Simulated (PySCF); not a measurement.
**C3H7FSi2: excited-state calculation**

- system: C3H7FSi2, SMILES FC[SiH2]C#C[SiH3]
- method: TDDFT PBE0/def2-SVPD, vertical, gas phase, core orbitals frozen in the response (PySCF 2.14.0)

The geometry comes from this level: GFN2-xTB.

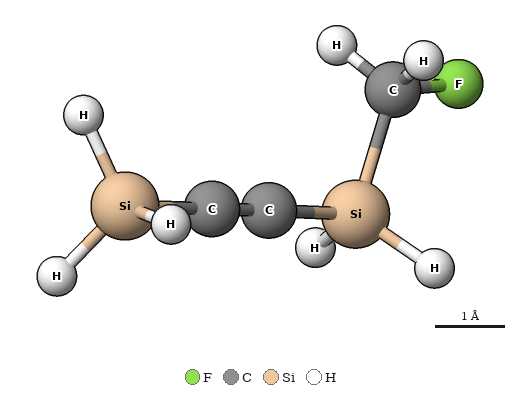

Figure 1. The structure as given in the input (ball-and-stick view, seen at a tilt).

Summary

- outcome: converged
- total energy: −796.469738 hartree
- HOMO: −8.18 eV
- LUMO: −0.73 eV
- dipole moment: 1.92 D
- mean polarisability: 92.65 a.u.
- lowest singlet excitation: 5.64 eV
- hardware: 1 CPU thread, shared host
- wall time: 20 s
- peak memory: 0.77 GiB

Input
```
{"job": {"kind": "uv", "xc": "PBE0", "basis": "def2-SVPD", "nstates": 6, "ntriplets": 2}, "charge": 0, "multiplicity": 1}
F     -3.806036    -0.342699     0.787299
C     -2.467772    -0.613861     0.570451
Si    -1.454086     1.018278     0.547704
C      0.293462     0.491238     0.252379
C      1.442706     0.160676     0.057832
Si     3.196316    -0.355915    -0.237472
H     -2.158866    -1.290261     1.371805
H     -2.413155    -1.157980    -0.376405
H     -1.930962     1.861167    -0.551768
H     -1.579116     1.676869     1.850556
H      3.854121    -0.483683     1.064892
H      3.839418     0.678254    -1.051132
H      3.179580    -1.641596    -0.939645
```

The first line tells a small driver script what to run in PySCF; the rest is the geometry in Å.

Command:
```bash
OMP_NUM_THREADS=1 python <driver script> task.json out
```

Log
```
coarse grid: 11936 points
cycle   1  E = -796.3163303282  dE =  2.733e-01  |g| = 4.738e-01  |ddm| = 6.504e+00
cycle   2  E = -796.2909697257  dE =  2.536e-02  |g| = 6.111e-01  |ddm| = 1.696e+00
cycle   3  E = -796.3645585400  dE = -7.359e-02  |g| = 7.252e-02  |ddm| = 6.250e-01
cycle   4  E = -796.3651854171  dE = -6.269e-04  |g| = 3.825e-02  |ddm| = 1.254e-01
cycle   5  E = -796.3654983705  dE = -3.130e-04  |g| = 1.715e-02  |ddm| = 7.026e-02
cycle   6  E = -796.3655693478  dE = -7.098e-05  |g| = 4.364e-03  |ddm| = 2.812e-02
cycle   7  E = -796.3655744815  dE = -5.134e-06  |g| = 4.308e-04  |ddm| = 9.353e-03
final grid: 106688 points
cycle   8  E = -796.4697308093  dE = -1.706e-05  |g| = 5.698e-03  |ddm| = 8.794e-02
cycle   9  E = -796.4697257248  dE =  5.085e-06  |g| = 7.794e-03  |ddm| = 1.615e-02
cycle  10  E = -796.4697382419  dE = -1.252e-05  |g| = 7.143e-04  |ddm| = 7.433e-03
cycle  11  E = -796.4697383414  dE = -9.950e-08  |g| = 1.595e-04  |ddm| = 9.352e-04
cycle  12  E = -796.4697383466  dE = -5.216e-09  |g| = 4.273e-05  |ddm| = 2.793e-04
cycle  13  E = -796.4697383467  dE = -1.592e-11  |g| = 4.310e-05  |ddm| = 1.148e-04
cycle  14  E = -796.4697383471  dE = -4.870e-10  |g| = 3.435e-06  |ddm| = 6.334e-05
```

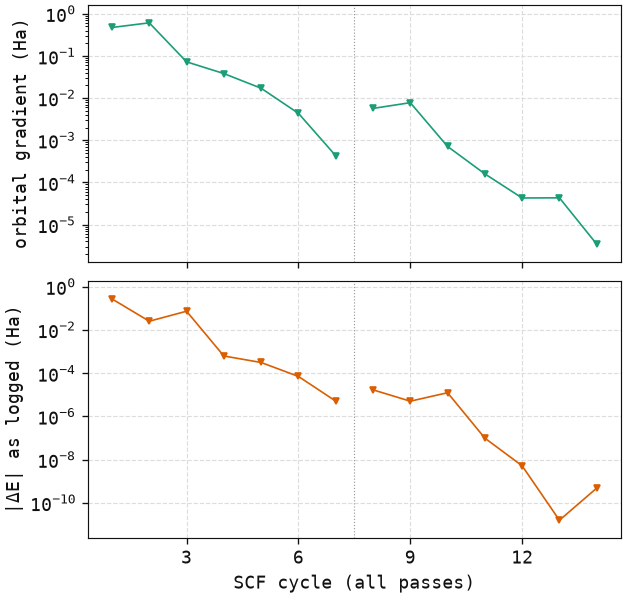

Figure 2. Convergence of the self-consistent field: orbital gradient and size of the energy change against the SCF cycle. The dotted line marks the change from a coarse to the final integration grid. The first 7 cycles use a coarse grid, the final grid takes over at cycle 8, and the field converges after 14 cycles in all.

```
converged SCF energy = -796.4697383471

Static polarisability (au): isotropic 92.647, principal 71.586 77.567 128.787

Singlet excitations
state   eV       nm        f      main configurations
  1   5.6449    219.6   0.00001   H-1->L 0.55, H->L+1 0.39
  2   5.8756    211.0   0.00739   H->L 0.50, H-1->L+1 0.42
  3   5.8799    210.9   0.00110   H->L+1 0.52, H-1->L 0.41
  4   7.1397    173.7   0.41989   H-2->L 0.46, H->L 0.31, H-1->L+1 0.16
  5   7.2817    170.3   0.00183   H-2->L+1 0.90
  6   7.3234    169.3   0.01585   H->L+2 0.62, H->L+3 0.28

Triplet excitations (Tamm-Dancoff, eV): 4.6107 5.0410
```

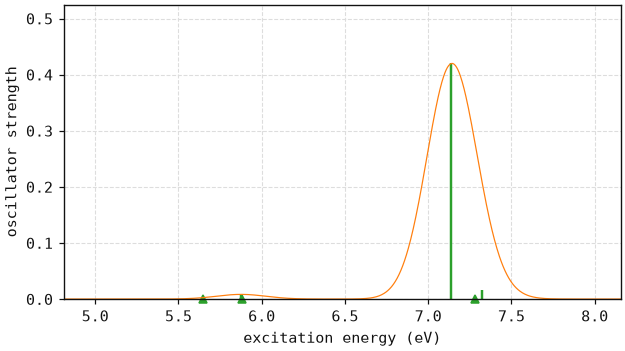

Figure 3. Computed excitations as sticks (degenerate states added up, dark ones marked on the axis), with a Gaussian envelope of 0.35 eV full width at half maximum, scaled to the tallest. Of the 6 states the lowest lies at 5.64 eV (f = 0.000); the strongest line is at 7.14 eV, or 174 nm (f = 0.420).

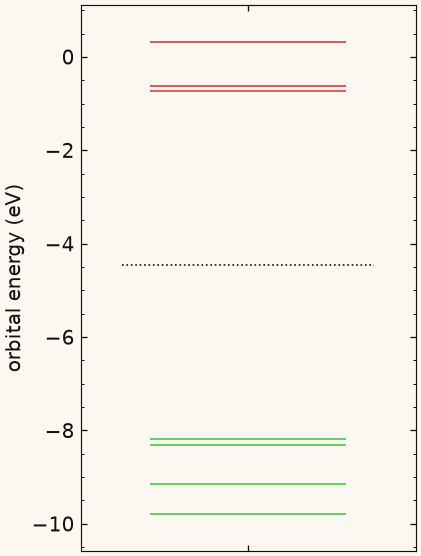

Figure 4. Orbital energies near the frontier; the dotted line parts filled from empty levels, and levels within 0.02 eV of each other stand side by side. Highest filled −8.18 eV, lowest empty −0.73 eV, 7.45 eV apart.

Hardware: one thread of Arm Neoverse V1. The machine was shared with other jobs.
